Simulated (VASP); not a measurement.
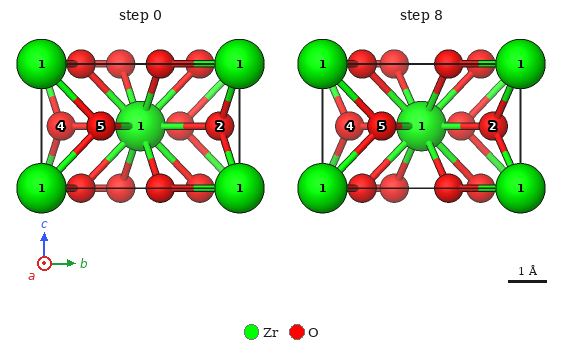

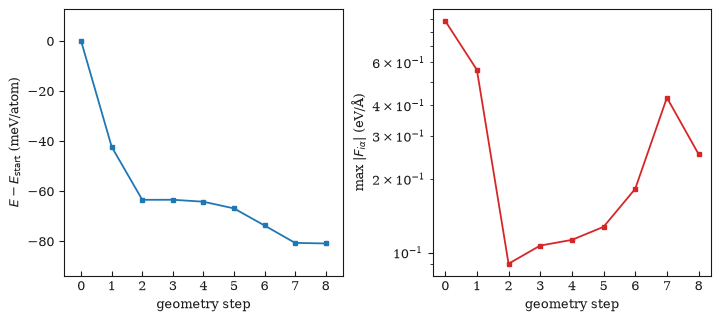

First and last geometry of a relaxation of crystalline ZrO₄ (a generated structure, set up in I4/m), with the history of the run. The picture is a ball-and-stick view of the conventional cell (2 times the calculation's cell), seen along the a axis. Lengths and directions refer to the drawn axes.

The run lets the atoms move in a fixed cell. 1 atoms are held fixed.

The calculation used Kohn-Sham DFT of a periodic cell, optPBE-vdW, VASP PAW PBE potentials, gw in VASP.

The input:
```
PREC = Accurate
ENCUT = 600
EDIFF = 1E-6
ISMEAR = -1
SIGMA = 0.1
LREAL = F
LASPH = T
NELM = 100
ALGO = Normal
ISIF = 2
LWAVE = F
LCHARG = F
GGA = OR
LUSE_VDW = T
AGGAC = 0.0
IBRION = 2
NSW = 60
EDIFFG = -0.01
```

Launched with:
```bash
cat potpaw_PBE.64/Zr_sv_GW/POTCAR potpaw_PBE.64/O_GW/POTCAR > POTCAR
mpirun -np 1 vasp_std > vasp.out
```

> Read the history and describe the run.

The run was cut off at its time limit before the relaxation converged, so the last structure is only a point on the way. The largest moves, 0.20 Å, are those of O atoms. Zr stays in place. The lattice vectors keep their values. Some distances before and after: O–Zr 2.370 → 2.195 Å, O–Zr 2.360 → 2.411 Å. Bond angles that change, for instance: Zr–O–Zr 120.1° → 125.7°, Zr–O–Zr 89.5° → 87.2°. The space group stays I4/m (No. 87). After 8 geometry steps the energy has fallen by 80.8 meV per atom. The largest force component goes from 0.89 to 0.25 eV/Å.

Cost: the optPBE-vdW relaxation behind this (5 atoms in its input) was stopped at its time limit after 26 min of wall time on one MPI rank of Intel Xeon Platinum 8488C (Sapphire Rapids). The host was shared with other jobs.
